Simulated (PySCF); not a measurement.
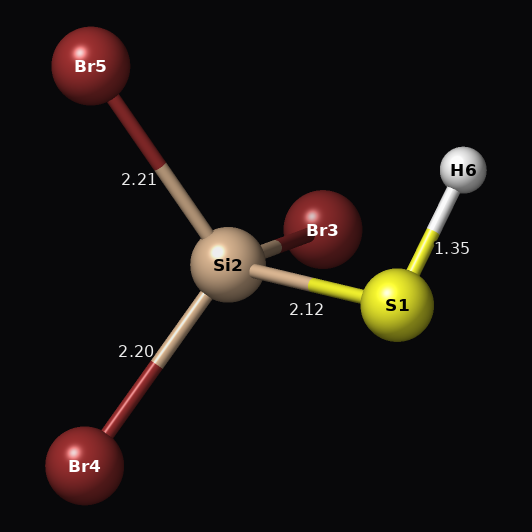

Bond lengths are marked in Å; every bond is drawn as one stick. The geometry was computed by an optimisation with PBE0-D3(BJ)/def2-SVP. No frequency run is at hand to confirm it as a minimum.

**Assign a bond order to each marked bond.**

S1–Si2 single; S1–H6 single; Si2–Br4 single; Si2–Br5 single.

**Write the SMILES.**

S[Si](Br)(Br)Br

The PBE0-D3(BJ)/def2-SVP geometry optimisation behind this (6 atoms in its input) took 2.8 min on one thread (processor not recorded).
